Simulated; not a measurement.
**C2H5FSn: density, localisation and related maps**

Input

```
crystal:
  periodic: [false, false, false]
  atoms:
    - {symbol: F, position_ang: [-1.650173, -0.796377, 0.850025]}
    - {symbol: C, position_ang: [-0.557514, -0.054811, 0.809490]}
    - {symbol: C, position_ang: [-0.468989, 1.005082, -0.015076]}
    - {symbol: Sn, position_ang: [0.935193, -0.497367, -1.538433]}
    - {symbol: H, position_ang: [0.199356, -0.361792, 1.521337]}
    - {symbol: H, position_ang: [-1.315998, 1.306008, -0.617745]}
    - {symbol: H, position_ang: [0.357944, 1.691836, 0.109873]}
    - {symbol: H, position_ang: [0.337074, -1.976701, -0.779428]}
    - {symbol: H, position_ang: [2.251606, -0.362179, -0.357141]}
basis:
  gaussian: {orbitals: def2-TZVPP}
hamiltonian: {xc: pbe0, dispersion: d4}
output: {orbitals: {seedname: orbitals}}
```

Launched as:

```sh
dft run in.yaml --threads 4 --pin off --events-out ev --progress --plain --max-ram 10444MiB
```

Geometry: PBE0-D4/def2-TZVP; core potentials replace the inner electrons of Sn.

Theory: RKS PBE0-D4/def2-TZVPP.

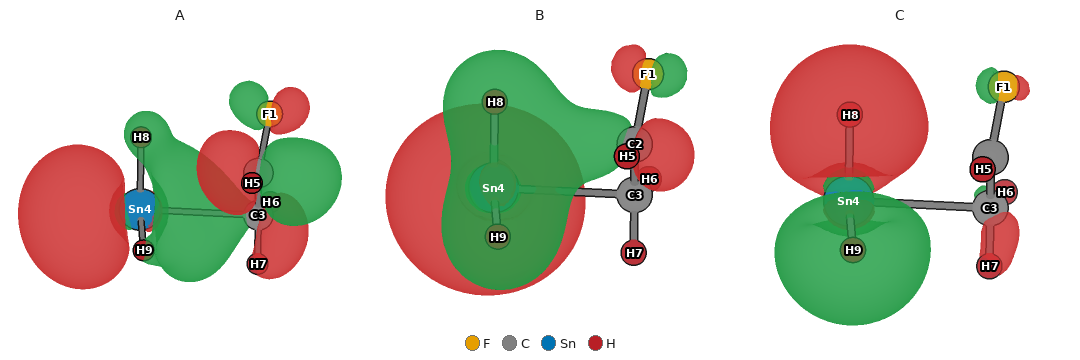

Figure 1. Three frontier orbitals at ±0.08 Å⁻³ᐟ² (green and red are the two phases), in no order.

> Order the three orbitals by energy and name them.

C is the HOMO−1 (−7.90 eV). By Hirshfeld shares it lies mainly on Sn4 (about 40 %), H8 (about 30 %) and H9 (about 25 %). B is the HOMO (−6.19 eV). Its weight (Hirshfeld) is mainly on Sn4 (about 70 %), H9 (about 10 %) and H8 (about 10 %). A is the LUMO (−1.63 eV). It lies mainly on Sn4 (about 50 %), C2 (about 25 %) and C3 (about 10 %).

> What is the HOMO–LUMO gap?

4.56 eV between the orbital energies.

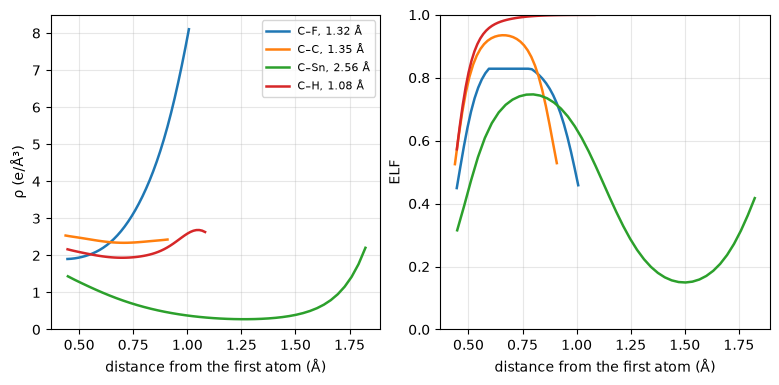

Figure 2. Electron density and electron localisation function along straight lines between neighbouring atoms. The curves leave out the atomic cores.

> What can be read from the curves?

C–F (1.32 Å): ρ at the midpoint is about 2.4 e/Å³; the ELF peaks at about 0.85 between the atoms: a polar covalent bond.
C–C (1.35 Å): the density is about 2.3 e/Å³ at the midpoint; the ELF peaks at about 0.95 between the atoms (a covalent bond).
C–Sn (2.56 Å): ρ is about 0.28 e/Å³ halfway; the ELF peaks at about 0.75 in the valence shell of C, 0.8 Å from its nucleus, and drops to about 0.15 between the two atoms.
C–H (1.08 Å): ρ at the midpoint is about 2 e/Å³; the ELF climbs to about 1 towards the hydrogen, as it does in any bond to H; an ordinary covalent bond to hydrogen.

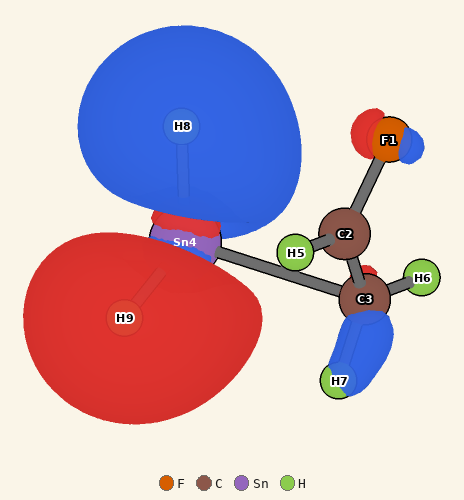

Figure 3. The HOMO−1 at ±0.08 Å⁻³ᐟ² (red and blue are the two phases), seen at a tilt.

> What is the character of this orbital?

Its weight (Hirshfeld) is mainly on Sn4 (about 40 %), H8 (about 30 %) and H9 (about 25 %). Its energy is −7.90 eV.

A run of the PBE0-D4/def2-TZVPP single point behind this (9 atoms in its input) took 1.8 s of wall time on 4 threads of Arm Neoverse V2. The host was shared with other jobs. The program was a development build.
